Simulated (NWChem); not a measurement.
**Single-point calculation, with input and output: P4H2**

System: P4H2.
Method: TPSS/6-31G*, RKS (NWChem 7.3.0).

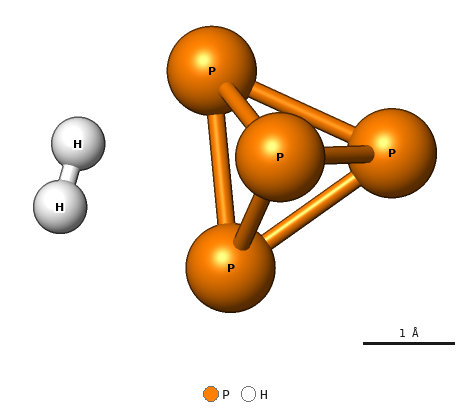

Figure 1. The structure (ball-and-stick view, seen at a tilt). Bond lengths as drawn: H–H 0.75 Å and P–P 2.18 Å.

Input file:
```
START input
memory stack 880 mb heap 220 mb global 1100 mb

GEOMETRY units angstrom noautosym nocenter noautoz
 P    -0.724800   -0.100000    1.119380
 P     1.294900    0.109800    0.315680
 P    -0.185000   -1.091700   -0.749820
 P    -0.385100    1.081900   -0.685220
 H    -0.632220   -2.229190    2.783910
 H    -0.116290   -2.086950    3.303840
END

BASIS spherical bse
 P library 6-31G*
 H library 6-31G*
END

DFT
 xc xtpss03 ctpss03
 grid fine
 convergence energy 1e-08
 iterations 100
 mulliken
 noprint "final vectors analysis"
END

TASK dft energy
```

Command:
```bash
nwchem input.nw > input.out
```

Log:
```
Northwest Computational Chemistry Package (NWChem) 7.3.0
             --------------------------------------------------------

           Job information
           ---------------

    nwchem branch   = 7.3.0
    use scalapack   = T
    input           = input.nw
    prefix          = input.
    data base       = ./input.db
    status          = startup
    nproc           =        1

           Memory information
           ------------------

    heap     =     28835840 doubles =      220.0 Mbytes
    stack    =    115343357 doubles =      880.0 Mbytes
    global   =    144179200 doubles =     1100.0 Mbytes (distinct from heap & stack)
    total    =    288358397 doubles =     2200.0 Mbytes
    verify   = yes
    hardfail = no

           Directory information
           ---------------------

  0 permanent = .
  0 scratch   = .

                                NWChem Input Module
                                -------------------

 Scaling coordinates for geometry "geometry" by  1.889725989
 (inverse scale =  0.529177249)

                             Geometry "geometry" -> ""
                             -------------------------

 Output coordinates in angstroms (scale by  1.889725989 to convert to a.u.)

  No.       Tag          Charge          X              Y              Z
 ---- ---------------- ---------- -------------- -------------- --------------
    1 P                   15.0000    -0.72480000    -0.10000000     1.11938000
    2 P                   15.0000     1.29490000     0.10980000     0.31568000
    3 P                   15.0000    -0.18500000    -1.09170000    -0.74982000
    4 P                   15.0000    -0.38510000     1.08190000    -0.68522000
    5 H                    1.0000    -0.63222000    -2.22919000     2.78391000
    6 H                    1.0000    -0.11629000    -2.08695000     3.30384000

      Atomic Mass
      -----------

      P                 30.973760
      H                  1.007825

 Effective nuclear repulsion energy (a.u.)     344.6740547150

            Nuclear Dipole moment (a.u.)
            ----------------------------
        X                 Y               Z
 ---------------- ---------------- ----------------
    -1.4144787997    -8.1563219283    11.5047463048

            XYZ format geometry
            -------------------
     6
 geometry
 P                    -0.72480000    -0.10000000     1.11938000
 P                     1.29490000     0.10980000     0.31568000
 P                    -0.18500000    -1.09170000    -0.74982000
 P                    -0.38510000     1.08190000    -0.68522000
 H                    -0.63222000    -2.22919000     2.78391000
 H                    -0.11629000    -2.08695000     3.30384000

 ==============================================================================
                                internuclear distances
 ------------------------------------------------------------------------------
       center one      |      center two      | atomic units |  angstroms
 ------------------------------------------------------------------------------
    2 P                |   1 P                |     4.12685  |     2.18384
    3 P                |   1 P                |     4.12669  |     2.18375
    3 P                |   2 P                |     4.12679  |     2.18380
    4 P                |   1 P                |     4.12673  |     2.18377
    4 P                |   2 P                |     4.12687  |     2.18385
    4 P                |   3 P                |     4.12668  |     2.18375
 ------------------------------------------------------------------------------
                         number of included internuclear distances:          6
 ==============================================================================

 ==============================================================================
                                 internuclear angles
 ------------------------------------------------------------------------------
        center 1       |       center 2       |       center 3       |  degrees
 ------------------------------------------------------------------------------
    1 P                |   3 P                |   2 P                |    60.00
    2 P                |   1 P                |   4 P                |    60.00
    1 P                |   3 P                |   4 P                |    60.00
    2 P                |   3 P                |   1 P                |    60.00
    2 P                |   1 P                |   4 P                |    60.00
    2 P                |   3 P                |   4 P                |    60.00
    1 P                |   3 P                |   2 P                |    60.00
    1 P                |   3 P                |   4 P                |    60.00
    2 P                |   3 P                |   4 P                |    60.00
    4 P                |   1 P                |   2 P                |    60.00
    4 P                |   3 P                |   1 P                |    60.00
    4 P                |   3 P                |   2 P                |    60.00
 ------------------------------------------------------------------------------
                            number of included internuclear angles:         12
 ==============================================================================

                      Basis "ao basis" -> "" (spherical)
                      -----
  [basis functions not shown]

 Summary of "ao basis" -> "" (spherical)
 ------------------------------------------------------------------------------
       Tag                 Description            Shells   Functions and Types
 ---------------- ------------------------------  ------  ---------------------
 P                           6-31G*                  8       18   4s3p1d
 H                           6-31G*                  2        2   2s

                                 NWChem DFT Module
                                 -----------------

 Summary of "ao basis" -> "ao basis" (spherical)
 ------------------------------------------------------------------------------
       Tag                 Description            Shells   Functions and Types
 ---------------- ------------------------------  ------  ---------------------
 P                           6-31G*                  8       18   4s3p1d
 H                           6-31G*                  2        2   2s

  Caching 1-el integrals
  itol2e modified to match energy
  convergence criterion.
  tol_rho modified to match energy
  convergence criterion.

            General Information
            -------------------
          SCF calculation type: DFT
          Wavefunction type:  closed shell.
          No. of atoms     :     6
          No. of electrons :    62
           Alpha electrons :    31
            Beta electrons :    31
          Charge           :     0
          Spin multiplicity:     1
          Use of symmetry is: off; symmetry adaption is: off
          Maximum number of iterations: 100
          AO basis - number of functions:    76
                     number of shells:    36
          Convergence on energy requested:  1.00D-08
          Convergence on density requested:  1.00D-05
          Convergence on gradient requested:  5.00D-04

              XC Information
              --------------
                  TPSS metaGGA Exchange Functional  1.000
             TPSS03 metaGGA Correlation Functional  1.000

             Grid Information
             ----------------
          Grid used for XC integration:  fine
          Radial quadrature: Mura-Knowles
          Angular quadrature: Lebedev.
          Tag              B.-S. Rad. Rad. Pts. Rad. Cut. Ang. Pts.
          ---              ---------- --------- --------- ---------
          P                   1.00      123          12.0       770
          H                   0.35       60          13.0       590
          Grid pruning is: on
          Number of quadrature shells:   612
          Spatial weights used:  Erf1

          Convergence Information
          -----------------------
          Convergence aids based upon iterative change in
          total energy or number of iterations.
          Levelshifting, if invoked, occurs when the
          HOMO/LUMO gap drops below (HL_TOL):  1.00D-02
          DIIS, if invoked, will attempt to extrapolate
          using up to (NFOCK): 10 stored Fock matrices.

                    Damping( 0%)  Levelshifting(0.5)       DIIS
                  --------------- ------------------- ---------------
          dE  on:    start            ASAP                start
          dE off:    2 iters        100 iters           100 iters

      Screening Tolerance Information
      -------------------------------
          Density screening/tol_rho:  1.00D-11
          AO Gaussian exp screening on grid/accAOfunc:  18
          CD Gaussian exp screening on grid/accCDfunc:  20
          XC Gaussian exp screening on grid/accXCfunc:  20
          Schwarz screening/accCoul:  1.00D-09

      Superposition of Atomic Density Guess
      -------------------------------------

 Sum of atomic energies:       -1363.51697253

      Non-variational initial energy
      ------------------------------

 Total energy =   -1364.945518
 1-e energy   =   -2574.427602
 2-e energy   =     864.808029
 HOMO         =      -0.273243
 LUMO         =       0.031442

   Time after variat. SCF:      0.3

     ---------------------------------------------
      Total Density - Mulliken Population Analysis
     ---------------------------------------------

    Atom       Charge   Shell Charges
 -----------   ------   -------------------------------------------------------
    1 P   15    15.01   2.00  2.00  5.98  1.23  2.10  0.71  0.91  0.08
    2 P   15    14.99   2.00  2.00  5.98  1.23  2.11  0.70  0.89  0.08
    3 P   15    14.99   2.00  2.00  5.98  1.23  2.11  0.70  0.89  0.08
    4 P   15    15.02   2.00  2.00  5.98  1.23  2.12  0.70  0.90  0.08
    5 H    1     0.99   0.48  0.51
    6 H    1     0.99   0.49  0.51
   Time prior to 1st pass:      0.3

 Grid_pts file          = ./input.gridpts.0
 Record size in doubles =  12289        No. of grid_pts per rec  =   3070
 Max. records in memory =    170        Max. recs in file   = *********

           Memory utilization after 1st SCF pass:
           Heap Space remaining (MW):        0.00                 170
          Stack Space remaining (MW):      115.34           115342796

   convergence    iter        energy       DeltaE   RMS-Dens  Diis-err    time
 ---------------- ----- ----------------- --------- --------- ---------  ------
 d= 0,ls=0.0,diis     1  -1366.6048094220 -1.71D+03  1.32D-02  3.20D-01     1.4
 d= 0,ls=0.0,diis     2  -1366.6028276771  1.98D-03  7.93D-03  2.65D-01     2.4
 d= 0,ls=0.0,diis     3  -1366.6459522726 -4.31D-02  1.91D-03  2.06D-02     3.4
 d= 0,ls=0.0,diis     4  -1366.6489660891 -3.01D-03  7.94D-04  2.23D-03     4.4
 d= 0,ls=0.0,diis     5  -1366.6493904415 -4.24D-04  1.54D-04  7.99D-05     5.5
  Resetting Diis
 d= 0,ls=0.0,diis     6  -1366.6494063925 -1.60D-05  1.56D-05  2.78D-07     6.6
 d= 0,ls=0.0,diis     7  -1366.6494064299 -3.74D-08  1.41D-05  7.52D-08     7.6
 d= 0,ls=0.0,diis     8  -1366.6494063429  8.70D-08  1.04D-05  5.16D-07     8.7
 d= 0,ls=0.0,diis     9  -1366.6494064445 -1.02D-07  8.39D-07  1.48D-09     9.7
 d= 0,ls=0.0,diis    10  -1366.6494064448 -3.04D-10  7.42D-08  9.85D-12    10.8

         Total DFT energy =    -1366.649406444845
      One electron energy =    -2576.406903756203
           Coulomb energy =      958.978138549453
    Exchange-Corr. energy =      -93.894695953133
 Nuclear repulsion energy =      344.674054715037

 Numeric. integr. density =       61.999999943319

     Total iterative time =     10.5s

     ---------------------------------------------
      Total Density - Mulliken Population Analysis
     ---------------------------------------------

    Atom       Charge   Shell Charges
 -----------   ------   -------------------------------------------------------
    1 P   15    15.01   2.00  2.00  5.96  1.27  2.29  0.71  0.67  0.11
    2 P   15    15.00   2.00  2.00  5.96  1.27  2.30  0.71  0.65  0.11
    3 P   15    15.00   2.00  2.00  5.96  1.27  2.30  0.71  0.65  0.11
    4 P   15    15.01   2.00  2.00  5.96  1.27  2.30  0.72  0.65  0.11
    5 H    1     1.00   0.53  0.46
    6 H    1     0.99   0.53  0.46

     -------------------------------------------
      Total Density - Lowdin Population Analysis
     -------------------------------------------

    Atom       Charge   Shell Charges
 -----------   ------   -------------------------------------------------------
    1 P   15    15.01   2.00  1.99  5.88  1.05  2.11  0.61  1.24  0.13
    2 P   15    15.00   2.00  1.99  5.88  1.05  2.11  0.61  1.23  0.13
    3 P   15    15.00   2.00  1.99  5.88  1.05  2.11  0.61  1.23  0.13
    4 P   15    15.00   2.00  1.99  5.88  1.04  2.11  0.61  1.23  0.13
    5 H    1     0.99   0.50  0.49
    6 H    1     0.99   0.50  0.49

 center of mass
 --------------
 x =  -0.01132189 y =  -0.06528552 z =   0.09209202

 moments of inertia (a.u.)
 ------------------
         626.605281451121          -5.850923177616           7.581198745018
          -5.850923177616         595.081779708843          46.397052711978
           7.581198745018          46.397052711978         561.989653795278

     Multipole analysis of the density
     ---------------------------------

     L   x y z        total         alpha         beta         nuclear
     -   - - -        -----         -----         ----         -------
     0   0 0 0     -0.000000    -31.000000    -31.000000     62.000000

     1   1 0 0      0.000593      0.707536      0.707536     -1.414479
     1   0 1 0     -0.039420      4.058451      4.058451     -8.156322
     1   0 0 1      0.063972     -5.720387     -5.720387     11.504746

     2   2 0 0    -39.626538    -84.418548    -84.418548    129.210557
     2   1 1 0      0.081384     -2.908654     -2.908654      5.898692
     2   1 0 1      0.111465      3.883221      3.883221     -7.654977
     2   0 2 0    -39.694139   -100.357137   -100.357137    161.020134
     2   0 1 1     -0.113618     23.336115     23.336115    -46.785848
     2   0 0 2    -39.317630   -116.848620   -116.848620    194.379610

 Task  times  cpu:       10.8s     wall:       10.8s
 Total times  cpu:       10.8s     wall:       10.8s
```

Results in brief:

| quantity | value |
| --- | --- |
| outcome | converged |
| total energy | −1366.649406 hartree |
| basis functions | 76 |
| dipole moment | 0.19 D |
| hardware | 1 thread of AMD EPYC (Zen 5), 16 GiB of memory available, shared host |
| wall time | 11 s |
| peak memory | 0.12 GiB |
